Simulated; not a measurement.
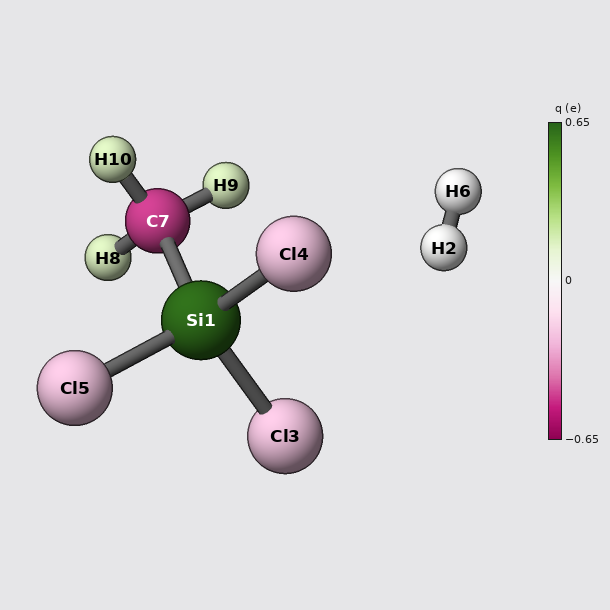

Atoms are coloured by their Mulliken charges. The geometry was computed by an optimisation with PBE0-D4/def2-TZVP. No frequency run is at hand to confirm it as a minimum. Method: RKS PBE0-D4/def2-TZVP.

List the Mulliken charges.

| atom | value (e) |
| --- | --- |
| Si1 | 0.62 |
| H2 | 0.00 |
| Cl3 | −0.21 |
| Cl4 | −0.20 |
| Cl5 | −0.20 |
| H6 | 0.00 |
| C7 | −0.47 |
| H8 | 0.16 |
| H9 | 0.15 |
| H10 | 0.16 |

Mulliken values depend strongly on the basis set and can even reverse the polarity of a bond.

The PBE0-D4/def2-TZVP run behind this (10 atoms in its input) took 3 min on 8 threads of Intel Xeon at 2.5 GHz. The host was shared with other jobs. The program was a development build.
